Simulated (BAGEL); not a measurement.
# BGeH5 (SMILES [BH2][GeH3]): HF/aug-cc-pVDZ (density fitting with qzvpp-jkfit)

What is the vertical electron affinity of BGeH5 at HF/aug-cc-pVDZ (density fitting with qzvpp-jkfit)? 

The results are computed with BAGEL 1.2.2.

### 1 The system as given

The species is BGeH5 (7 atoms), meant as a singlet with charge 0. As SMILES, `[BH2][GeH3]`. The coordinates come from a PBE0-D4/def2-TZVP relaxation.

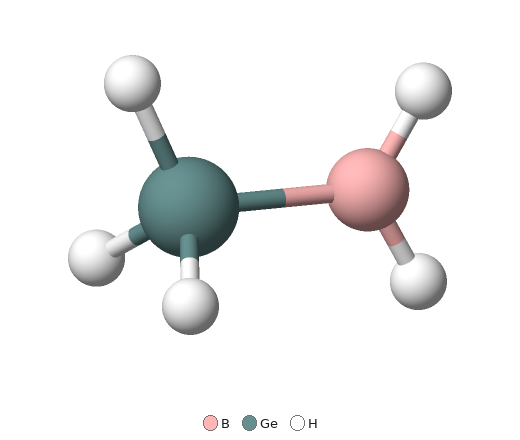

Viewed from a chosen angle; boron pink, germanium teal, hydrogen white.

### 2 A single-point energy at HF/aug-cc-pVDZ (density fitting with qzvpp-jkfit)

The input, hf.json:

```json
{ "bagel" : [

{
  "title" : "molecule",
  "basis" : "aug-cc-pvdz.json",
  "df_basis" : "qzvpp-jkfit",
  "angstrom" : true,
  "geometry" : [
    { "atom" : "B", "xyz" : [    0.007500,   -1.219800,    0.268100 ] },
    { "atom" : "Ge", "xyz" : [    0.048900,    0.786100,   -0.183400 ] },
    { "atom" : "H", "xyz" : [   -1.044400,   -1.784600,    0.312800 ] },
    { "atom" : "H", "xyz" : [    0.997700,   -1.849300,    0.488600 ] },
    { "atom" : "H", "xyz" : [   -0.601100,    1.019700,   -1.562200 ] },
    { "atom" : "H", "xyz" : [   -0.799800,    1.566200,    0.840700 ] },
    { "atom" : "H", "xyz" : [    1.452500,    1.413700,   -0.210300 ] }
  ]
},
{ "title" : "hf", "charge" : 0 },
{ "title" : "print", "file" : "orbitals.molden", "orbitals" : true }

]}
```

The basis set aug-cc-pVDZ is read from a file made from the Basis Set Exchange's data (not shown).

Run with:

```
$ BAGEL_NUM_THREADS=1 BAGEL hf.json > hf.out
```

The log of the run:

```text
* using 1 threads per process

  ===============================================================
  ===============================================================

  *** Geometry ***

  { "atom" : "B", "xyz" : [      0.014173,     -2.305088,      0.506636 ] },
  { "atom" : "Ge", "xyz" : [      0.092408,      1.485514,     -0.346576 ] },
  { "atom" : "H", "xyz" : [     -1.973630,     -3.372405,      0.591106 ] },
  { "atom" : "H", "xyz" : [      1.885380,     -3.494671,      0.923320 ] },
  { "atom" : "H", "xyz" : [     -1.135914,      1.926954,     -2.952130 ] },
  { "atom" : "H", "xyz" : [     -1.511403,      2.959689,      1.588693 ] },
  { "atom" : "H", "xyz" : [      2.744827,      2.671506,     -0.397409 ] },

  Number of auxiliary basis functions:      431

  Since a DF basis is specified, we compute 2- and 3-index integrals:
    o Being stored without compression. Storage requirement is 0.037 GB

  Number of basis functions:      104
  Number of electrons      :       42

    * METHOD: MOLECULE                             0.37

  *** RHF ***

  === Nuclear Repulsion ===
    94.8513675799

      * DIIS with orbital gradients will be used.

  === RHF iteration (aug-cc-pvdz.json) ===
      0      -2102.75372709          0.01553798           0.10
      1      -2102.87279139          0.00456791           0.10
      2      -2102.88377081          0.00120229           0.10
      3      -2102.88476930          0.00017059           0.10
      4      -2102.88478898          0.00003721           0.10
      5      -2102.88479013          0.00000722           0.10
      6      -2102.88479018          0.00000207           0.10
      7      -2102.88479018          0.00000041           0.10
      8      -2102.88479018          0.00000009           0.10
      9      -2102.88479018          0.00000001           0.10
     10      -2102.88479018          0.00000000           0.10
    * SCF iteration converged.

    * Permanent dipole moment:
           (   -0.025501,     0.246549,    -0.058590) a.u.

    * METHOD: HF                                   1.38

    * METHOD: PRINT                                0.05

  ===============================================================
```

It took 2 s on 1 thread of Arm Neoverse N1, shared host; peak memory 0.13 GiB.

### 3 The doublet anion at the same level

The input, calc.json:

```json
{ "bagel" : [

{
  "title" : "molecule",
  "basis" : "aug-cc-pvdz.json",
  "df_basis" : "qzvpp-jkfit",
  "angstrom" : true,
  "geometry" : [
    { "atom" : "B", "xyz" : [       0.007500,      -1.219800,       0.268100 ] },
    { "atom" : "Ge", "xyz" : [       0.048900,       0.786100,      -0.183400 ] },
    { "atom" : "H", "xyz" : [      -1.044400,      -1.784600,       0.312800 ] },
    { "atom" : "H", "xyz" : [       0.997700,      -1.849300,       0.488600 ] },
    { "atom" : "H", "xyz" : [      -0.601100,       1.019700,      -1.562200 ] },
    { "atom" : "H", "xyz" : [      -0.799800,       1.566200,       0.840700 ] },
    { "atom" : "H", "xyz" : [       1.452500,       1.413700,      -0.210300 ] }
  ]
},

{ "title" : "uhf", "charge" : -1, "nopen" : 1 },

{ "title" : "print", "file" : "orbitals.molden", "orbitals" : true }

]}
```

The basis set aug-cc-pVDZ is read from a file made from the Basis Set Exchange's data (not shown).

Run with:

```
$ BAGEL_NUM_THREADS=1 BAGEL calc.json > calc.out
```

The log of the run:

```text
* using 1 threads per process

  ===============================================================
  ===============================================================

  *** Geometry ***

  { "atom" : "B", "xyz" : [      0.014173,     -2.305088,      0.506636 ] },
  { "atom" : "Ge", "xyz" : [      0.092408,      1.485514,     -0.346576 ] },
  { "atom" : "H", "xyz" : [     -1.973630,     -3.372405,      0.591106 ] },
  { "atom" : "H", "xyz" : [      1.885380,     -3.494671,      0.923320 ] },
  { "atom" : "H", "xyz" : [     -1.135914,      1.926954,     -2.952130 ] },
  { "atom" : "H", "xyz" : [     -1.511403,      2.959689,      1.588693 ] },
  { "atom" : "H", "xyz" : [      2.744827,      2.671506,     -0.397409 ] },

  Number of auxiliary basis functions:      431

  Since a DF basis is specified, we compute 2- and 3-index integrals:
    o Being stored without compression. Storage requirement is 0.037 GB

  Number of basis functions:      104
  Number of electrons      :       42

    * METHOD: MOLECULE                             0.37

  *** Open-shell HF ***

  === Nuclear Repulsion ===
    94.8513675799

      * DIIS with orbital gradients will be used.

  === UHF iteration (aug-cc-pvdz.json) ===
      0      -2102.56803736          0.04528815           0.21
      1      -2102.67156023          0.03800680           0.21
      2      -2102.76563073          0.02827913           0.21
      3      -2102.87144834          0.00612313           0.21
      4      -2102.87683352          0.00095626           0.21
      5      -2102.87711485          0.00017480           0.21
      6      -2102.87714422          0.00005795           0.21
      7      -2102.87715060          0.00004302           0.21
      8      -2102.87715407          0.00002210           0.20
      9      -2102.87715542          0.00001300           0.21
     10      -2102.87715576          0.00000410           0.21
     11      -2102.87715577          0.00000285           0.21
     12      -2102.87715579          0.00000055           0.21
     13      -2102.87715579          0.00000011           0.21
     14      -2102.87715579          0.00000006           0.21
     15      -2102.87715579          0.00000002           0.21
     16      -2102.87715579          0.00000001           0.21
    * SCF iteration converged.

    * S^2 (UHF) is 0.7600

    * Permanent dipole moment:
           (   -0.037504,    -2.042586,     0.461181) a.u.

    * METHOD: UHF                                  3.83

    * METHOD: PRINT                                0.06

  ===============================================================
```

Run time: 4.5 s. Hardware: 1 thread of Arm Neoverse N1, shared host; peak memory 0.13 GiB.

### 4 Summary of results

At HF/aug-cc-pVDZ (density fitting with qzvpp-jkfit):

```
                                         quantity           value
                      singlet BGeH5: total energy  -2102.88479 Eh
                     singlet BGeH5: dipole moment          0.65 D
                       singlet BGeH5: HOMO energy       -11.16 eV
                       singlet BGeH5: LUMO energy         0.74 eV
                     singlet BGeH5: HOMO–LUMO gap        11.91 eV
                      doublet anion: total energy  -2102.87716 Eh
                              doublet anion: ⟨S²⟩           0.760
vertical electron affinity (to the doublet anion)       -0.208 eV
```

**Reading.** The anion lies 0.21 eV (20.0 kJ/mol) above the neutral: the electron isn't bound at this level, and such a value depends on the basis. Hartree–Fock misses the correlation that binds many anions.
